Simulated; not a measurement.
Single-point calculation of GaN

- system: GaN (P4/mmm, 2 atoms in the cell)
- method: DFT r2SCAN, scalar-relativistic, plane waves, PAW, no spin polarisation

The structure was made by swapping elements on the sites of another compound; it need not be a known phase. It belongs to a series of runs on one base structure; here: CuAu (L1_0) type (P4/mmm, No. 123). Figures and captions count atoms from 1; the log counts them from 0 in places.

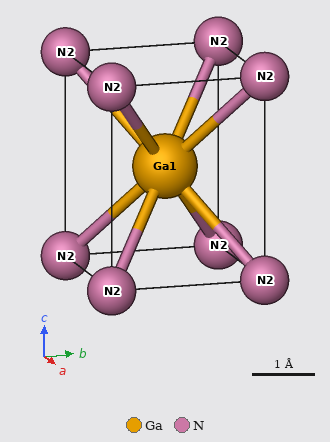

Fig. 1: The structure as given in the input (ball-and-stick view of the cell of the calculation, seen slightly off an axis; atoms are numbered from 1 in the order of the input). An atom can appear more than once, as a periodic image.

Results in brief:

```json
{"quantity": "outcome", "value": "converged"}
{"quantity": "space group (tolerance 0.01 Å)", "value": "P4/mmm (123)"}
{"quantity": "electrons treated", "value": "18"}
{"quantity": "free energy", "value": "−4171.7410 eV"}
{"quantity": "Fermi energy", "value": "10.621 eV"}
{"quantity": "gap on the k-point mesh", "value": "none (metallic)"}
{"quantity": "pressure", "value": "−10.00 GPa"}
{"quantity": "largest force (length of the vector)", "value": "under 0.001 eV/Å"}
{"quantity": "hardware", "value": "1 thread of Arm Neoverse V2, 24 GiB of memory available, shared host"}
{"quantity": "wall time", "value": "3.3 s"}
{"quantity": "peak memory", "value": "0.33 GiB"}
```

The input:
```yaml
crystal:
  lattice:
    - [2.6141298017, 0.0, 0.0]
    - [0.0, 2.6141298017, 0.0]
    - [0.0, 0.0, 3.4263772758]
  atoms:
    - { symbol: Ga, position: [0.5, 0.5, 0.5] }
    - { symbol: "N", position: [0.0, 0.0, 0.0] }
basis:
  ecutwfc: 500
kpoints:
  mp_grid: { grid: [8, 8, 6] }
hamiltonian:
  xc: r2scan
scf:
  occupations: { method: gaussian, width: 0.1 }
  lower_state_search: "off"
output:
  forces: true
  stress: true
  eigenvalues: true
```

Run as:
```bash
dft run input.yaml --threads 1 --pin off --max-ram 3072MiB --backend cpu --events-out ev --progress --plain --runs-dir out
```

The program's output:
```
Engine: dft, aarch64-unknown-linux-gnu
Pseudopotentials: kind: paw
Pseudopotential: Ga, paw, valence charge 13, recommended cutoff 500 eV (meta_gga), Ga.paw
Pseudopotential: N, paw, valence charge 5, recommended cutoff 500 eV (meta_gga), N.paw
Functional definition: r2SCAN
  parameter k0 = 0.174
  parameter k1 = 0.065
  parameter a1 = 4.9479
  exchange = r2scan_x(k0 = k0, k1 = k1, a1 = a1)
  correlation = r2scan_c
Crystal: 2 atoms, lattice volume = 23.415 Å³
Basis set: ecut = 500 eV, 609 PW (Γ), exchange–correlation on 80×80×100 points (64 copies of the dense FFT grid, shifted against one another)
Bands: 13, of which v1, the nominal top of the filled ones, is band 9 counted from 1 (8 counted from 0)
Symmetry: 16 space group operations
Space group: P4/mmm (ITA 123), of the structure as read, at distance tolerance 2.9e-5 Å
k-points: 60 of 384
Non-local potential: Ga, projectors of the file, l = 0: 2, l = 1: 2, l = 2: 3, l = 3: 1
Non-local potential: N, projectors of the file, l = 0: 2, l = 1: 2, l = 2: 1
PAW form: soft (Blöchl's): semilocal exchange-correlation on the pseudo side does not see the compensation charge
PAW frozen core: Ga, regenerated for the run's functional (the file was generated under x = pbe(κ = 0.804, μ = 0.2195149727645171), c = pbe(β = 0.06672455060314922))
PAW frozen core: N, regenerated for the run's functional (the file was generated under x = pbe(κ = 0.804, μ = 0.2195149727645171), c = pbe(β = 0.06672455060314922))
PAW one-centre angular grid: Ga, 590 points (default); XC on 160 Gauss nodes
PAW one-centre angular grid: N, 302 points (default); XC on 160 Gauss nodes
Initial density: superposition of atomic densities (neutral atoms: chi_scale 0, normalization atom), corrected by the library's trained network
Initial wavefunctions: pseudopotential atomic-orbital guess
Functional: x = r2scan, c = r2scan; τ floored in thin density (d = 2e-4 eV/Å³)
SCF iter   1: F=-4171.732357 eV  HF=-4171.715741 eV  |F-HF|=1.66e-2  |Δ(HF+E_count)|=         —  Δρ=1.30e-2  dr2=1.72e-2  dr2_τ=9.26e-3  ethr=1.77e-3  ⟨swp⟩=5.0  Hψ=4048  notcnv=0
preconditioner: auto → none  [metal: Δε(μ)=0.026 eV  Ē_g=17.769 eV  σ=0.100 eV  W_gap=0.15  n_scr=6 (ndim 8)  ℏωp=32.6 eV  f_vac=0.000  D(μ)=1.49/eV (n_scr^D=14)  sad-step TF]
SCF iter   2: F=-4171.737614 eV  HF=-4171.741188 eV  |F-HF|=3.57e-3  |Δ(HF+E_count)|=   2.54e-2  Δρ=6.43e-3  dr2=8.33e-3  dr2_τ=8.95e-5  ethr=9.54e-5  ⟨swp⟩=2.0  Hψ=2275  notcnv=0  defer=3
SCF iter   3: F=-4171.728408 eV  HF=-4171.743926 eV  |F-HF|=1.55e-2  |Δ(HF+E_count)|=   2.74e-3  Δρ=7.84e-3  dr2=1.79e-2  dr2_τ=1.55e-3  ethr=4.63e-5  ⟨swp⟩=2.2  Hψ=1416  notcnv=0  defer=3
SCF iter   4: F=-4171.740542 eV  HF=-4171.741046 eV  |F-HF|=5.04e-4  |Δ(HF+E_count)|=   2.88e-3  Δρ=2.33e-3  dr2=1.11e-3  dr2_τ=8.48e-5  ethr=4.63e-5  ⟨swp⟩=2.1  Hψ=1223  notcnv=0  defer=3
SCF iter   5: F=-4171.741000 eV  HF=-4171.740999 eV  |F-HF|=6.15e-7  |Δ(HF+E_count)|=   4.71e-5  Δρ=2.91e-4  dr2=1.34e-5  dr2_τ=2.28e-6  ethr=6.14e-6  ⟨swp⟩=1.3  Hψ=1098  notcnv=0  defer=3
SCF iter   6: F=-4171.740996 eV  HF=-4171.741000 eV  |F-HF|=3.99e-6  |Δ(HF+E_count)|=   1.06e-6  Δρ=1.28e-4  dr2=5.81e-6  dr2_τ=3.70e-7  ethr=7.45e-8  ⟨swp⟩=2.2  Hψ=1091  notcnv=0  defer=3
SCF iter   7: F=-4171.740999 eV  HF=-4171.741000 eV  |F-HF|=6.85e-7  |Δ(HF+E_count)|=   1.65e-7  Δρ=5.28e-5  dr2=9.80e-7  dr2_τ=8.29e-9  ethr=3.23e-8  ⟨swp⟩=1.0  Hψ=779  notcnv=0  defer=3
SCF iter   8: F=-4171.741000 eV  HF=-4171.741000 eV  |F-HF|=3.71e-8  |Δ(HF+E_count)|=   6.17e-8  Δρ=1.20e-5  dr2=4.95e-8  dr2_τ=6.81e-10  ethr=5.56e-10  ⟨swp⟩=3.2  Hψ=2693  notcnv=0
SCF 1 converged in 8 iterations: F = -4171.741000 eV  dr2 = 4.95e-8
  greatest PAW one-centre occupation: 0.995 electrons in one spin orbital (limit 2), on the Ga atom at site 0 (counted from 0), in its partial waves of l = 2
```

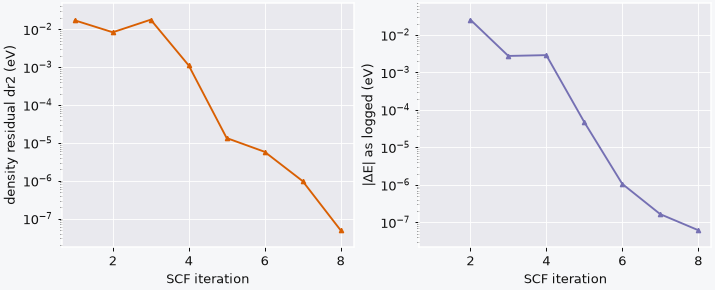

Fig. 2: Convergence of the self-consistent field: density residual dr2 and size of the energy change against the SCF iteration. The residual comes down, with one marked jump up, by a factor of about 2, at step 3.

```
SCF converged after 8 iterations
Free energy (F): -4171.741000 eV
Harris-Foulkes:  -4171.741000 eV  (|F-HF|=3.71e-8)
Internal energy: -4171.732993 eV  (E = F + TS)
E sigma→0 (E₀):  -4171.736997 eV
Entropy (-TS):   -0.008007 eV (-4.003 meV/atom)
Fermi energy:    10.621273 eV
--- Per-component energies (eV) ---
  E_band       = -20.778289
  E_kinetic    = 236.812395
  E_local      = -1835.841726  (includes V_loc(G=0)·N_el)
  E_nonlocal   = 474.898529
  E_hartree    = 840.554656
  E_xc         = -118.795128
  E_vxc        = -139.910236  (∫ρ·V_xc dr)
  E_paw        = -2133.011335  (= ΣΔE_a)
  E_vpaw       = -445.872573  (= ΣTr[D̂ρ^β])
  E_aug_tail   = -0.000029  (compensation charges beyond the density's cutoff)
  E_vtau       = 8.025397  (kinetic-family band-sum trace: ∫τ·v_τ [+ j·A + Jᵃ·Aᵃ] dr)
  E_ewald      = -1635.667721
  E_core_change = -0.682634  (= ΣΔE_core)
  E_smearing   = -0.008007  (= −TS)
  E_closure    = -0.000000  (closes the sum)
  Σ components = -4171.741000   (vs F -4171.741000, Δ=0.00e0)
--- Forces (eV/Å), atoms counted from 1 ---
  atom   1  Ga     0.00000000    -0.00000000     0.00000000
  atom   2  N     -0.00000000    -0.00000000     0.00000000
  max |Σ_I F_I| component: 1.68e-30 eV/Å
--- Stress (GPa, compression-positive) ---
        6.512427       0.000000       0.000000
        0.000000       6.512427       0.000000
        0.000000       0.000000     -43.011810
  P = ⅓ Tr σ = -9.9957 GPa (-99.957 kbar)
--- Band table (eV; the first three rows and the last of 60) ---
  k-point 0: bands = ["-6.5782", "-5.7262", "-5.4715", "-5.0950", "-5.0950", "-5.0465", "5.5510", "6.2680", "10.5524", "10.5524", "20.6830", "20.8064", "23.0703"]
  k-point 1: bands = ["-6.3505", "-5.7247", "-5.4630", "-5.1013", "-5.1013", "-5.0462", "3.0253", "9.0001", "10.6559", "10.6559", "19.0229", "22.5944", "23.3860"]
  k-point 2: bands = ["-5.7932", "-5.7218", "-5.4458", "-5.1140", "-5.1140", "-5.0458", "0.8018", "10.8741", "10.8741", "11.8582", "17.1144", "22.8497", "22.8497"]
  k-point 59: bands = ["-5.6029", "-5.3786", "-5.3786", "-5.0310", "-4.8725", "-2.2015", "7.2549", "7.2549", "8.1984", "11.2595", "11.2595", "13.2768", "14.7555"]
```

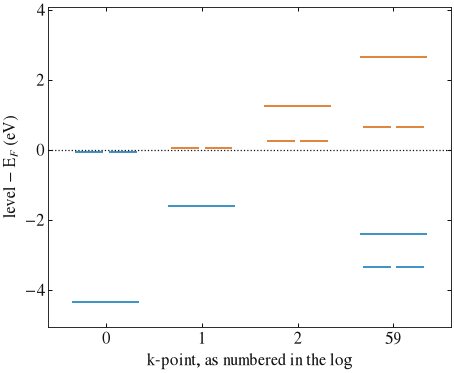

Fig. 3: Kohn–Sham levels near the Fermi level (dotted) at the few k-points that the log prints; levels within 0.02 eV of each other stand side by side. The system is metallic on the full mesh.
